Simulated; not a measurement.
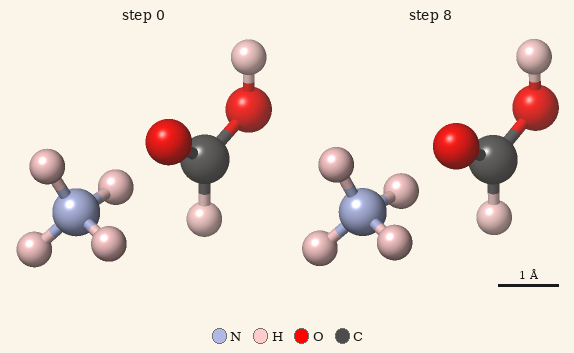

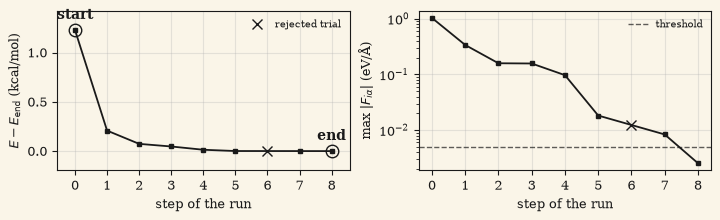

First and last geometry of a relaxation of CH$_{6}$NO$_{2}$ (charge +1), with the history of the run. Style: ball-and-stick. Shown from a free direction.

The calculation used RKS PBE0-D4/def2-TZVP. (force threshold 0.005 eV/Å; at most 200 steps)

> Read the history and describe the run.

It converged. The atom that moves furthest after the best rigid fit is an O atom (0.081 Å). Largest moves by element: O 0.081 Å, H 0.079 Å, C 0.036 Å, N 0.017 Å. Among the contacts that change: H–N 1.108 → 1.073 Å, C–H 1.115 → 1.095 Å, C–O 1.234 → 1.217 Å, H–O 0.987 → 0.972 Å. The energy falls by 1.23 kcal/mol in 7 accepted moves (8 points after the start). The largest force component goes from 1 to 0.0025 eV/Å. The line search rejected the trial step at point 6 of the run, counted from 0.

```csv
step,"E − E(0), kcal/mol","largest force component, eV/Å",note
0,0.00,1.0375,
1,-1.02,0.3387,
2,-1.16,0.1589,
3,-1.18,0.1574,
4,-1.22,0.0971,
5,-1.23,0.0183,
6,-1.23,0.0121,rejected
7,-1.23,0.0084,
8,-1.23,0.0025,
```

Timing: the PBE0-D4/def2-TZVP relaxation behind this (10 atoms in its input) took 13 s (wall time) on 4 threads of AMD EPYC 7R43. Launch command: `dft run in.yaml --threads 4 --pin off --events-out ev --progress --plain --max-ram 9574MiB`. The host was shared, so the time is rough. The program was a development build.
